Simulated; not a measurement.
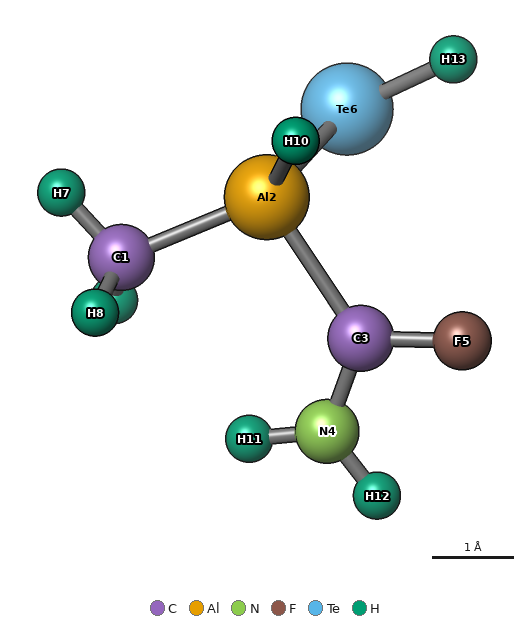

The input geometry (ball-and-stick view, seen at a tilt; atoms are numbered from 1 in the order of the input). Sticks mark near contacts.

Run report: C$_{2}$H$_{7}$AlFNTe, nudged elastic band

- system: C$_{2}$H$_{7}$AlFNTe
- method: RKS BHLYP/def2-SVP

It belongs to a series of runs on one base structure; here: band between the two ends. Figures and captions count atoms from 1; the log counts them from 0 in places.

**What the program printed**
```
Engine: dft, x86_64-unknown-linux-gnu
Functional definition: BHLYP
  parameter a = 0.5
  exchange = (1 - a)*b88_x + a*exact_x
  correlation = lyp_c
1562 factors; integrals over basis functions are off by at most 3.5e-4 eV
mean field evaluation 1: about -20268.5135 eV, gradient 4.8e1 eV
mean field evaluation 2: about -20269.5122 eV, gradient 4.2e1 eV
mean field evaluation 4: about -20273.5851 eV, gradient 2.0e0 eV
mean field evaluation 8: about -20273.6815 eV, gradient 1.1e-1 eV
mean field evaluation 16: about -20273.6815 eV, gradient 6.9e-5 eV
mean field -20273.68153993 eV, -745.0440545976 hartree, gradient 6.9e-5 eV, S^2 0.000000; 0 other end points of the search recorded, 0 dependent functions left out
the calculation of the forces begins
reference -20273.68173317 eV, -745.0440616991 hartree; 36, 36 occupied and 99, 99 virtual orbitals, 1562 factors
1562 factors; integrals over basis functions are off by at most 8.1e-4 eV
mean field evaluation 32: about -20273.6815 eV, gradient 6.7e-5 eV
mean field -20273.68149033 eV, -745.0440527749 hartree, gradient 6.9e-5 eV, S^2 0.000000; 0 other end points of the search recorded, 0 dependent functions left out
[... from here on the field's lines of each further geometry are left out, up to the last ...]
NEB iter   1: max|band force component| = 5.825e-1 eV/Å  barrier→ = 0.1161 eV  barrier← = 0.1160 eV  Δτ_max = 0.1189 Å  (260 SCF iters)
NEB iter   2: max|band force component| = 2.358e-1 eV/Å  barrier→ = 0.0527 eV  barrier← = 0.0527 eV  CI = image 4  Δτ_max = 0.1010 Å  (235 SCF iters)
NEB iter   3: max|band force component| = 1.042e-1 eV/Å  barrier→ = 0.0465 eV  barrier← = 0.0465 eV  CI = image 4  Δτ_max = 0.0678 Å  (237 SCF iters)
NEB iter   4: max|band force component| = 8.928e-2 eV/Å  barrier→ = 0.0433 eV  barrier← = 0.0433 eV  CI = image 4  Δτ_max = 0.0253 Å  (226 SCF iters)
NEB iter   5: max|band force component| = 5.549e-2 eV/Å  barrier→ = 0.0428 eV  barrier← = 0.0427 eV  CI = image 4  Δτ_max = 0.0423 Å  (210 SCF iters)
the calculation of the forces begins
reference -20273.67512649 eV, -745.0438189081 hartree; 36, 36 occupied and 99, 99 virtual orbitals, 1562 factors
1562 factors; integrals over basis functions are off by at most 4.4e-4 eV
mean field evaluation 512: about -20273.6391 eV, gradient 9.9e-4 eV
mean field -20273.63911628 eV, -745.0424955571 hartree, gradient 1.8e-5 eV, S^2 0.000000; 1 other end points of the search recorded, 0 dependent functions left out
the calculation of the forces begins
reference -20273.63930821 eV, -745.0425026103 hartree; 36, 36 occupied and 99, 99 virtual orbitals, 1562 factors
NEB iter   6: max|band force component| = 4.355e-2 eV/Å  barrier→ = 0.0424 eV  barrier← = 0.0424 eV  CI = image 4  Δτ_max = 0.0000 Å  (416 SCF iters)
```

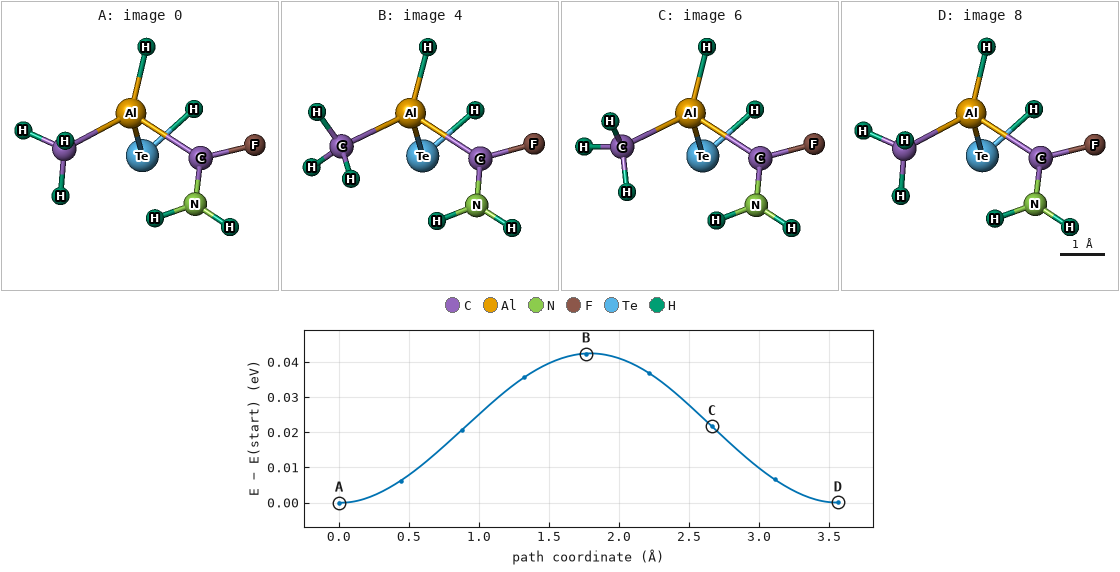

Images of the last band (counted from 0; ball-and-stick, seen at a tilt) above the energy along the path; the line is a cubic interpolation that uses the forces. The highest image is number 4, 0.042 eV above the start and 0.042 eV above the end (the climbing image); start and end have the same energy. The path is 3.56 Å long. The band converged in 6 iterations.

```
Total energy: -20273.63930821 eV, -745.0425026103 hartree
Atom 0 at    -0.215058    -1.510124     1.194533 Å, force     0.012094     0.017513    -0.015336 eV/Å
Atom 1 at     0.740516     0.170506     0.741409 Å, force    -0.007609    -0.008633    -0.003618 eV/Å
Atom 2 at     0.247975     0.484518    -1.278556 Å, force     0.018080    -0.023468     0.024997 eV/Å
Atom 3 at    -0.695753    -0.113692    -1.932024 Å, force    -0.009318     0.005197    -0.000471 eV/Å
Atom 4 at     0.825449     1.397868    -1.997095 Å, force    -0.000277     0.013840    -0.015862 eV/Å
Atom 5 at    -0.523619     2.267366     1.670695 Å, force    -0.002314     0.006023     0.007075 eV/Å
Atom 6 at     0.497282    -2.263460     1.548918 Å, force     0.004971    -0.003488     0.009159 eV/Å
Atom 7 at    -0.756668    -1.983188     0.363366 Å, force    -0.004713    -0.004764    -0.008540 eV/Å
Atom 8 at    -0.946441    -1.364805     1.996128 Å, force    -0.005785    -0.001916     0.010481 eV/Å
Atom 9 at     2.320403     0.250881     0.761627 Å, force    -0.001357    -0.001047    -0.000837 eV/Å
Atom 10 at    -1.215568    -0.843253    -1.469587 Å, force    -0.004366    -0.000085    -0.003005 eV/Å
Atom 11 at    -0.957428     0.157718    -2.871139 Å, force     0.002997     0.002505     0.001100 eV/Å
Atom 12 at     0.699409     3.314965     1.286627 Å, force    -0.002404    -0.001677    -0.005143 eV/Å
Dipole moment:    -0.504565    -0.613102    -1.299641 e Å
this run last wrote the band of iteration 6 to [file]
```

**The last band as extended XYZ (Å, eV, eV/Å)**
```
13
Properties=species:S:1:pos:R:3:forces:R:3 image=0 energy=-20273.68154
C    -0.1098   -1.6187    0.9556   -0.0003  -0.0087   0.0010
Al    0.9338    0.0120    0.5425   -0.0008   0.0005  -0.0014
C    -0.0207    0.6596   -1.2144    0.0010  -0.0036   0.0063
N    -1.1486    0.1960   -1.6488   -0.0018   0.0016  -0.0025
F     0.4125    1.6377   -1.9488    0.0001   0.0012  -0.0030
Te    0.2120    2.0121    2.0670    0.0017   0.0005  -0.0006
H     0.2587   -2.0833    1.8774   -0.0044   0.0033  -0.0071
H    -0.0207   -2.3830    0.1722   -0.0016   0.0056   0.0064
H    -1.1795   -1.4323    1.1231    0.0060  -0.0028  -0.0005
H     2.4665   -0.0673    0.1595   -0.0002   0.0008   0.0007
H    -1.5799   -0.5686   -1.1523    0.0006   0.0001   0.0003
H    -1.6286    0.6015   -2.4422    0.0002   0.0003   0.0000
H     1.4249    2.9994    1.5241   -0.0005   0.0011   0.0005
13
Properties=species:S:1:pos:R:3:forces:R:3 image=1 energy=-20273.67531
C    -0.1321   -1.5890    1.0166    0.0024  -0.0007  -0.0014
Al    0.8936    0.0529    0.5976   -0.0009  -0.0030   0.0004
C     0.0399    0.6158   -1.2382    0.0000   0.0012   0.0005
N    -1.0465    0.1137   -1.7315   -0.0116  -0.0053  -0.0015
F     0.5031    1.5776   -1.9762   -0.0022   0.0005   0.0006
Te    0.0296    2.0873    1.9973    0.0042   0.0016   0.0035
H     0.3618   -2.1441    1.8222   -0.0077   0.0069   0.0095
H    -0.1924   -2.2858    0.1692    0.0135  -0.0049   0.0000
H    -1.1546   -1.3948    1.3634   -0.0059  -0.0001  -0.0146
H     2.4478    0.0010    0.3076    0.0008  -0.0001  -0.0025
H    -1.4962   -0.6437   -1.2404    0.0033   0.0007   0.0048
H    -1.4786    0.4810   -2.5698    0.0028   0.0045   0.0016
H     1.2452    3.0935    1.4971    0.0013  -0.0013  -0.0011
13
Properties=species:S:1:pos:R:3:forces:R:3 image=2 energy=-20273.66073
C    -0.1554   -1.5655    1.0801    0.0044   0.0030  -0.0053
Al    0.8464    0.0901    0.6479   -0.0002  -0.0079  -0.0012
C     0.1044    0.5738   -1.2581   -0.0028   0.0055   0.0068
N    -0.9387    0.0419   -1.8102   -0.0187  -0.0119  -0.0046
F     0.6042    1.5219   -1.9900   -0.0014   0.0005  -0.0029
Te   -0.1558    2.1523    1.9088    0.0061   0.0034   0.0061
H     0.4436   -2.1951    1.7477   -0.0054   0.0065   0.0200
H    -0.3737   -2.1942    0.2053    0.0180  -0.0092  -0.0066
H    -1.1038   -1.3807    1.5971   -0.0124   0.0011  -0.0165
H     2.4164    0.0751    0.4538    0.0010   0.0000  -0.0027
H    -1.4113   -0.7084   -1.3299    0.0040   0.0019   0.0071
H    -1.3173    0.3788   -2.6862    0.0066   0.0086   0.0022
H     1.0615    3.1754    1.4485    0.0009  -0.0016  -0.0025
13
Properties=species:S:1:pos:R:3:forces:R:3 image=3 energy=-20273.64591
C    -0.1828   -1.5409    1.1398    0.0071   0.0127  -0.0106
Al    0.7955    0.1282    0.6958    0.0021  -0.0181  -0.0020
C     0.1761    0.5287   -1.2728   -0.0207   0.0187   0.0253
N    -0.8219   -0.0312   -1.8779   -0.0055  -0.0148  -0.0069
F     0.7123    1.4640   -1.9952    0.0074  -0.0006  -0.0151
Te   -0.3420    2.2109    1.8004    0.0075   0.0037   0.0027
H     0.4894   -2.2364    1.6546    0.0020   0.0002   0.0218
H    -0.5643   -2.0956    0.2709    0.0109  -0.0107  -0.0133
H    -1.0327   -1.3724    1.8094   -0.0128   0.0003  -0.0043
H     2.3747    0.1588    0.6057    0.0009  -0.0001   0.0006
H    -1.3171   -0.7734   -1.4084   -0.0012   0.0020   0.0028
H    -1.1450    0.2776   -2.7859    0.0046   0.0074   0.0020
H     0.8784    3.2470    1.3786   -0.0023  -0.0005  -0.0029
13
Properties=species:S:1:pos:R:3:forces:R:3 image=4 energy=-20273.63912
C    -0.2151   -1.5101    1.1945    0.0121   0.0175  -0.0153
Al    0.7405    0.1705    0.7414   -0.0076  -0.0086  -0.0036
C     0.2480    0.4845   -1.2786    0.0181  -0.0235   0.0250
N    -0.6958   -0.1137   -1.9320   -0.0093   0.0052  -0.0005
F     0.8254    1.3979   -1.9971   -0.0003   0.0138  -0.0159
Te   -0.5236    2.2674    1.6707   -0.0023   0.0060   0.0071
H     0.4973   -2.2635    1.5489    0.0050  -0.0035   0.0092
H    -0.7567   -1.9832    0.3634   -0.0047  -0.0048  -0.0085
H    -0.9464   -1.3648    1.9961   -0.0058  -0.0019   0.0105
H     2.3204    0.2509    0.7616   -0.0014  -0.0010  -0.0008
H    -1.2156   -0.8433   -1.4696   -0.0044  -0.0001  -0.0030
H    -0.9574    0.1577   -2.8711    0.0030   0.0025   0.0011
H     0.6994    3.3150    1.2866   -0.0024  -0.0017  -0.0051
13
Properties=species:S:1:pos:R:3:forces:R:3 image=5 energy=-20273.64464
C    -0.2539   -1.4661    1.2392    0.0011   0.0169  -0.0078
Al    0.6843    0.2213    0.7813    0.0023  -0.0129  -0.0030
C     0.3277    0.4334   -1.2798   -0.0214   0.0047   0.0284
N    -0.5593   -0.2139   -1.9654    0.0110  -0.0028  -0.0029
F     0.9235    1.3363   -1.9966    0.0149   0.0036  -0.0183
Te   -0.6969    2.3207    1.5224   -0.0007  -0.0003  -0.0020
H     0.4640   -2.2723    1.4266    0.0057  -0.0089  -0.0095
H    -0.9505   -1.8453    0.4785   -0.0155   0.0029  -0.0037
H    -0.8469   -1.3520    2.1527    0.0101  -0.0040   0.0213
H     2.2553    0.3504    0.9142   -0.0015   0.0008   0.0054
H    -1.0878   -0.9398   -1.5072   -0.0040  -0.0015  -0.0048
H    -0.7699    0.0162   -2.9281    0.0030   0.0004   0.0012
H     0.5310    3.3762    1.1770   -0.0050   0.0013  -0.0043
13
Properties=species:S:1:pos:R:3:forces:R:3 image=6 energy=-20273.65980
C    -0.2953   -1.4151    1.2710   -0.0041   0.0113   0.0013
Al    0.6262    0.2789    0.8152    0.0086  -0.0045  -0.0030
C     0.3991    0.3880   -1.2717   -0.0111   0.0019   0.0143
N    -0.4216   -0.3226   -1.9768    0.0012  -0.0091  -0.0036
F     1.0111    1.2741   -1.9959    0.0125   0.0029  -0.0094
Te   -0.8546    2.3667    1.3724   -0.0088  -0.0014  -0.0010
H     0.4014   -2.2611    1.2867   -0.0009  -0.0058  -0.0205
H    -1.1242   -1.6944    0.6056   -0.0186   0.0092   0.0011
H    -0.7364   -1.3527    2.2719    0.0187  -0.0059   0.0183
H     2.1804    0.4550    1.0507   -0.0022   0.0007   0.0047
H    -0.9554   -1.0430   -1.5159    0.0006  -0.0013  -0.0006
H    -0.5781   -0.1477   -2.9612    0.0065   0.0024   0.0025
H     0.3680    3.4393    1.0630   -0.0025  -0.0004  -0.0039
13
Properties=species:S:1:pos:R:3:forces:R:3 image=7 energy=-20273.67493
C    -0.3385   -1.3612    1.2905   -0.0004   0.0076   0.0008
Al    0.5705    0.3393    0.8421    0.0087  -0.0031   0.0013
C     0.4695    0.3446   -1.2569   -0.0423   0.0212   0.0099
N    -0.2857   -0.4306   -1.9674    0.0261  -0.0026   0.0051
F     1.0893    1.2164   -1.9917    0.0209  -0.0037  -0.0126
Te   -1.0018    2.3985    1.2268    0.0028  -0.0078  -0.0050
H     0.3099   -2.2313    1.1318   -0.0024  -0.0025  -0.0154
H    -1.2723   -1.5396    0.7396   -0.0153   0.0062   0.0000
H    -0.6201   -1.3722    2.3493    0.0140  -0.0060   0.0138
H     2.1023    0.5631    1.1667   -0.0026   0.0003   0.0063
H    -0.8191   -1.1464   -1.4986   -0.0029  -0.0048  -0.0052
H    -0.3895   -0.3120   -2.9671   -0.0035  -0.0048   0.0024
H     0.2059    3.4967    0.9500   -0.0031   0.0000  -0.0013
13
Properties=species:S:1:pos:R:3:forces:R:3 image=8 energy=-20273.68149
C    -0.2723   -1.4073    1.2214   -0.0010  -0.0060   0.0023
Al    0.7188    0.2455    0.7673   -0.0088  -0.0019   0.0008
C     0.3063    0.4047   -1.2875    0.0139  -0.0079  -0.0037
N    -0.5976   -0.2822   -1.9095    0.0004   0.0027   0.0135
F     0.8786    1.2675   -2.0700   -0.0077   0.0009   0.0029
Te   -0.5952    2.3738    1.5353   -0.0006  -0.0002   0.0007
H     0.1189   -2.2888    0.6964   -0.0022   0.0055   0.0029
H    -1.3509   -1.3488    1.0208    0.0041  -0.0006   0.0008
H    -0.1817   -1.6246    2.2919    0.0014   0.0022  -0.0088
H     2.2960    0.3132    0.8647   -0.0001   0.0013   0.0005
H    -1.1079   -0.9842   -1.3956   -0.0003   0.0014  -0.0088
H    -0.8353   -0.1090   -2.8778   -0.0022  -0.0007  -0.0014
H     0.6428    3.4055    1.1574    0.0032   0.0031  -0.0016
```

This output came from the following input.

**The input**
```yaml
crystal:
  periodic: [false, false, false]
  atoms:
    - { symbol: C, position_ang: [-0.109844, -1.61869, 0.955638] }
    - { symbol: Al, position_ang: [0.933793, 0.011998, 0.542477] }
    - { symbol: C, position_ang: [-0.020725, 0.659568, -1.214378] }
    - { symbol: "N", position_ang: [-1.148603, 0.196024, -1.648809] }
    - { symbol: F, position_ang: [0.412509, 1.637715, -1.948821] }
    - { symbol: Te, position_ang: [0.211987, 2.012113, 2.067016] }
    - { symbol: H, position_ang: [0.258718, -2.083266, 1.877447] }
    - { symbol: H, position_ang: [-0.020748, -2.383006, 0.172167] }
    - { symbol: H, position_ang: [-1.179466, -1.432289, 1.12309] }
    - { symbol: H, position_ang: [2.466465, -0.067255, 0.159475] }
    - { symbol: H, position_ang: [-1.579914, -0.568609, -1.152346] }
    - { symbol: H, position_ang: [-1.628588, 0.601546, -2.442189] }
    - { symbol: H, position_ang: [1.424916, 2.99945, 1.524133] }
basis:
  gaussian: { orbitals: def2-SVP }
hamiltonian:
  xc: { name: BHLYP }
neb:
  order_check: false
  images: 7
  f_tol: 0.05
  max_iterations: 19
  initial_path: idpp
  final_atoms:
    - { symbol: C, position_ang: [-0.14603909, -1.5926054, 0.99481888] }
    - { symbol: Al, position_ang: [0.89993561, 0.04055226, 0.59611155] }
    - { symbol: C, position_ang: [0.0467087, 0.62229071, -1.23445282] }
    - { symbol: "N", position_ang: [-1.05009241, 0.13547617, -1.72007154] }
    - { symbol: F, position_ang: [0.52004434, 1.57606669, -1.97648182] }
    - { symbol: Te, position_ang: [0.05619032, 2.07035871, 2.01535197] }
    - { symbol: H, position_ang: [0.00801342, -2.3823023, 0.24763476] }
    - { symbol: H, position_ang: [-1.22737756, -1.41862312, 1.08088239] }
    - { symbol: H, position_ang: [0.1627848, -2.01818761, 1.95654489] }
    - { symbol: H, position_ang: [2.45399195, -0.02609551, 0.30944585] }
    - { symbol: H, position_ang: [-1.50671056, -0.61365155, -1.22236791] }
    - { symbol: H, position_ang: [-1.48261056, 0.50885254, -2.55534044] }
    - { symbol: H, position_ang: [1.28566104, 3.06316743, 1.52282424] }
```

Launched with:
```bash
dft run input.yaml --threads 2 --pin off --max-ram 3072MiB --backend cpu --events-out ev --progress --plain --runs-dir out
```

**Summary**

```json
{"quantity": "outcome", "value": "converged"}
{"quantity": "highest image above the start", "value": "0.042 eV"}
{"quantity": "highest image above the end", "value": "0.042 eV"}
{"quantity": "hardware", "value": "2 threads of AMD EPYC (Zen 3), 16 GiB of memory available, shared host"}
{"quantity": "wall time", "value": "6.1 min (CPU time 12 min)"}
{"quantity": "peak memory", "value": "0.43 GiB"}
```

**Remarks**

Whether the highest image is a saddle point, and of what order, was not checked.
